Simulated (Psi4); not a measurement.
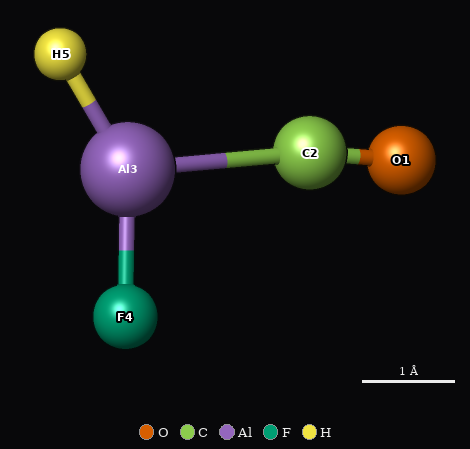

The structure (ball-and-stick view, seen at a tilt; atoms are numbered from 1 in the order of the input). Sticks mark near contacts. Bond lengths as drawn: Al–C 2.20 Å, Al–F 1.62 Å, Al–H 1.49 Å and C–O 1.10 Å.

## Single-point calculation of CHAlFO (charge +1)

- system: CHAlFO, charge +1
- method: MN15/cc-pV(D+d)Z, RKS (Psi4 1.11)

The geometry comes from this level: GFN2-xTB.

### Input file (input.in)
```
memory 1600 mb

molecule {
  1 1
  O      0.875470    -1.765280     1.316800
  C      0.590070    -0.886690     0.714870
  Al    -0.292060     0.719910    -0.510680
  F     -1.742320     0.033220    -0.702740
  H      0.568840     1.898850    -0.818240
  symmetry c1
}

set basis cc-pV(D+d)Z
set puream true
set scf_type pk
set dft_radial_points 99
set dft_spherical_points 590

result, w = energy('mn15', return_wfn=True)
```

Machine: 1 thread of Intel Xeon (Sapphire Rapids), 64 GiB of memory available, shared host.

Launched with:
```bash
psi4 input.in input.out -n 1
```

### The program's output
```
Psi4 1.11 release

   => Loading Basis Set <=

    Name: CC-PV(D+D)Z
    Role: ORBITAL
    Keyword: BASIS

         ---------------------------------------------------------
                                   SCF
                              RKS Reference
                        1 Threads,   1525 MiB Core
         ---------------------------------------------------------

  ==> Geometry <==

    Molecular point group: c1
    Full point group: C1

    Geometry (in Angstrom), charge = 1, multiplicity = 1:

       Center              X                  Y                   Z               Mass
    ------------   -----------------  -----------------  -----------------  -----------------
         O            1.133187202182    -1.539805695029     1.294314395973    15.994914619570
         C            0.847787202182    -0.661215695029     0.692384395973    12.000000000000
         AL          -0.034342797818     0.945384304971    -0.533165604027    26.981538530000
         F           -1.484602797818     0.258694304971    -0.725225604027    18.998403162730
         H            0.826557202182     2.124324304971    -0.840725604027     1.007825032230

  Running in c1 symmetry.

  Rotational constants: A =      0.53339  B =      0.10268  C =      0.08610 [cm^-1]
  Rotational constants: A =  15990.52638  B =   3078.18763  C =   2581.29360 [MHz]
  Nuclear repulsion =  125.006586218126358

  Charge       = 1
  Multiplicity = 1
  Electrons    = 36
  Nalpha       = 18
  Nbeta        = 18

  ==> Algorithm <==

  SCF Algorithm Type is PK.
  DIIS enabled.
  MOM disabled.
  Fractional occupation disabled.
  Guess Type is SAD.
  Energy threshold   = 1.00e-06
  Density threshold  = 1.00e-06
  Integral threshold = 1.00e-12

  ==> Primary Basis <==

  Basis Set: CC-PV(D+D)Z
    Blend: CC-PV(D+D)Z
    Number of shells: 30
    Number of basis functions: 70
    Number of Cartesian functions: 75
    Spherical Harmonics?: true
    Max angular momentum: 2

  ==> DFT Potential <==

   => LibXC <=

    Version 7.1.2

   => Composite Functional: MN15 <=

   MN15 Hybrid Meta-GGA Exchange-Correlation Functional

    Deriv               =              1
    GGA                 =           TRUE
    Meta                =           TRUE

    Exchange Hybrid     =           TRUE
    MP2 Hybrid          =          FALSE

   => Exchange Functionals <=

    1.0000   XC_HYB_MGGA_X_MN15

   => Exact (HF) Exchange <=

    0.4400               HF

   => Correlation Functionals <=

    1.0000   XC_MGGA_C_MN15

   => LibXC Density Thresholds  <==

    XC_MGGA_C_MN15:  1.00E-15
    XC_HYB_MGGA_X_MN15:  1.00E-15

   => Molecular Quadrature <=

    Radial Scheme          =       TREUTLER
    Pruning Scheme         =           NONE
    Nuclear Scheme         =       TREUTLER

    Blocking Scheme        =         OCTREE
    BS radius alpha        =              1
    Pruning alpha          =              1
    Radial Points          =             99
    Spherical Points       =            590
    Total Points           =         281055
    Total Blocks           =           2074
    Max Points             =            256
    Max Functions          =             70
    Weights Tolerance      =       1.00E-15

  ==> Integral Setup <==

  Using in-core PK algorithm.
   Calculation information:
      Number of atoms:                   5
      Number of AO shells:              30
      Number of primitives:            122
      Number of atomic orbitals:        75
      Number of basis functions:        70

      Integral cutoff                 1.00e-12
      Number of threads:                 1

  Performing in-core PK
  Using 6177710 doubles for integral storage.
  We computed 98234 shell quartets total.
  Whereas there are 108345 unique shell quartets.

  ==> DiskJK: Disk-Based J/K Matrices <==

    J tasked:                  Yes
    K tasked:                  Yes
    wK tasked:                  No
    Memory [MiB]:              183
    Schwarz Cutoff:          1E-12

  Cached 50.0% of DFT collocation blocks in 0.550 [GiB].

  Minimum eigenvalue in the overlap matrix is 1.6106401820E-02.
  Reciprocal condition number of the overlap matrix is 4.7463631361E-03.
    Using symmetric orthogonalization.

  ==> Pre-Iterations <==

  SCF Guess: Superposition of Atomic Densities via on-the-fly atomic UHF (no occupation information).

   -------------------------
    Irrep   Nso     Nmo
   -------------------------
     A         70      70
   -------------------------
    Total      70      70
   -------------------------

  ==> Iterations <==

                        Total Energy        Delta E     RMS |[F,P]|

   @RKS iter SAD:  -455.05889968820600   -4.55059e+02   0.00000e+00
   @RKS iter   1:  -455.55423166709016   -4.95332e-01   7.81264e-03 ADIIS/DIIS
   @RKS iter   2:  -455.32024546794366    2.33986e-01   1.44896e-02 ADIIS/DIIS
   @RKS iter   3:  -455.66487459489974   -3.44629e-01   8.28662e-04 ADIIS/DIIS
   @RKS iter   4:  -455.66533938842650   -4.64794e-04   7.17194e-04 ADIIS/DIIS
   @RKS iter   5:  -455.66621965864533   -8.80270e-04   9.91046e-05 DIIS
   @RKS iter   6:  -455.66623793710647   -1.82785e-05   1.50459e-05 DIIS
   @RKS iter   7:  -455.66623848277175   -5.45665e-07   2.15536e-06 DIIS
   @RKS iter   8:  -455.66623849821462   -1.54429e-08   5.54842e-07 DIIS
  Energy and wave function converged.

  ==> Post-Iterations <==

   Electrons on quadrature grid:
      Ntotal   =   36.0000008246 ; deviation = 8.246e-07

    Orbital Energies [Eh]
    ---------------------

    Doubly Occupied:

       1A    -55.607707     2A    -24.493267     3A    -19.209021
       4A    -10.448155     5A     -4.362702     6A     -3.054659
       7A     -3.051720     8A     -3.045481     9A     -1.477090
      10A     -1.409916    11A     -0.877377    12A     -0.790806
      13A     -0.786750    14A     -0.783557    15A     -0.722255
      16A     -0.683361    17A     -0.679960    18A     -0.628414

    Virtual:

      19A     -0.294628    20A     -0.263658    21A     -0.214672
      22A     -0.196016    23A     -0.159250    24A     -0.043101
      25A     -0.004490    26A      0.048329    27A      0.060058
      28A      0.083428    29A      0.105226    30A      0.108002
      31A      0.165431    32A      0.209104    33A      0.243098
      34A      0.314370    35A      0.316441    36A      0.353540
      37A      0.505628    38A      0.575831    39A      0.638441
      40A      0.776628    41A      0.785585    42A      0.802098
      43A      0.843478    44A      0.860597    45A      1.049747
      46A      1.059638    47A      1.080251    48A      1.156947
      49A      1.171133    50A      1.261410    51A      1.306342
      52A      1.509866    53A      1.552691    54A      1.796066
      55A      1.813294    56A      1.845429    57A      1.872170
      58A      2.019011    59A      2.092344    60A      2.279337
      61A      2.319726    62A      2.329201    63A      2.795510
      64A      2.812648    65A      3.231933    66A      3.364515
      67A      3.368031    68A      3.384074    69A      3.429767
      70A      3.593385

    Final Occupation by Irrep:
              A
    DOCC [    18 ]
    NA   [    18 ]
    NB   [    18 ]

  @RKS Final Energy:  -455.66623849821462

   => Energetics <=

    Nuclear Repulsion Energy =            125.0065862181263583
    One-Electron Energy =                -870.4362984965523538
    Two-Electron Energy =                 314.3126538876265386
    DFT Exchange-Correlation Energy =     -24.5491801074151930
    Empirical Dispersion Energy =           0.0000000000000000
    VV10 Nonlocal Energy =                  0.0000000000000000
    Total Energy =                       -455.6662384982146250

Computation Completed

Properties will be evaluated at   0.000000,   0.000000,   0.000000 [a0]

Properties computed using the SCF density matrix

 Multipole Moments:

 ------------------------------------------------------------------------------------
     Multipole            Electronic (a.u.)      Nuclear  (a.u.)        Total (a.u.)
 ------------------------------------------------------------------------------------

 L = 1.  Multiply by 2.5417464519 to convert [e a0] to [Debye]
 Dipole X            :         -0.9949863            2.2126737            1.2176874
 Dipole Y            :         -0.1229681            0.8632822            0.7403141
 Dipole Z            :         -0.3285254            0.3966774            0.0681521
 Magnitude           :                                                    1.4266998

 ------------------------------------------------------------------------------------

	total time  =         14 seconds =       0.23 minutes

    Psi4 run time: 0:00:14.90
```

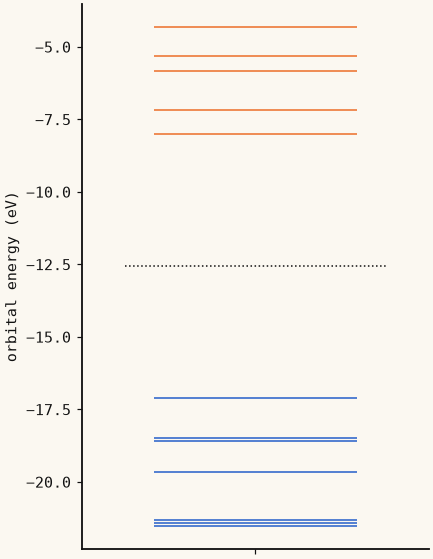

Orbital energies near the frontier; the dotted line parts filled from empty levels, and levels within 0.02 eV of each other stand side by side. Highest filled −17.10 eV, lowest empty −8.02 eV, 9.08 eV apart.

### Summary

| quantity | value |
| --- | --- |
| outcome | converged |
| total energy | −455.666238 hartree |
| basis functions | 70 |
| HOMO | −17.10 eV |
| LUMO | −8.02 eV |
| wall time | 17 s |
| peak memory | 0.93 GiB |
